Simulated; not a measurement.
# Band structures of PtS₂, PtSe₂ and PtTe₂

PtS₂, PtSe₂ and PtTe₂ in single layers of one structure, each calculated with the HSE06 functional. They differ in one element alone, S, Se and Te, which stand in one column of the periodic table. Each panel has its zero at its own valence-band top.

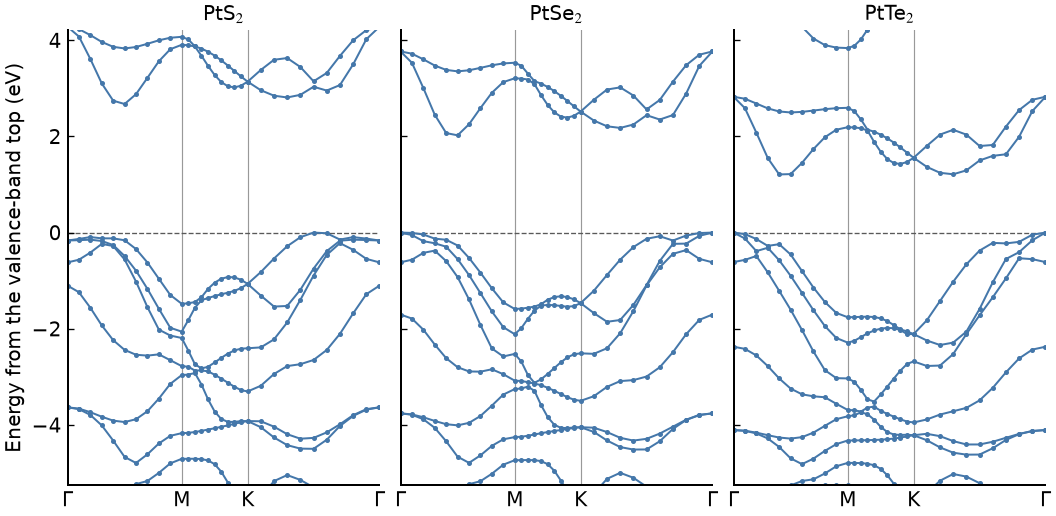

| compound | a (Å) | gap on the path (eV) | kind | valence top | conduction bottom |
| --- | --- | --- | --- | --- | --- |
| PtS₂ | 3.54 | 2.67 | indirect | between Γ and K (about 50 % of the way from Γ) | between Γ and M (about 50 % of the way from Γ) |
| PtSe₂ | 3.70 | 2.02 | indirect | Γ | between Γ and M (about 50 % of the way from Γ) |
| PtTe₂ | 4.03 | 1.21 | indirect | Γ | between Γ and M (about 40 % of the way from Γ) |

From PtS₂ to PtTe₂ the gap falls at each step, from 2.67 to 1.21 eV. All three gaps are indirect on this path. Spin–orbit coupling is left out, which matters most for the heaviest of them.

Run times and hardware (SCF and bands, HSE06, 3 atoms, k-mesh 6×6×1, cutoff 420 eV), on shared hosts:

| formula | hardware | wall time |
| --- | --- | --- |
| PtS2 | 12 threads of Intel Xeon 6975P-C (Granite Rapids) | 67 s |
| PtSe2 | 12 threads of Intel Xeon 6975P-C (Granite Rapids) | 2.3 min |
| Te2Pt | 12 threads of Arm Neoverse V2 | 3 min |
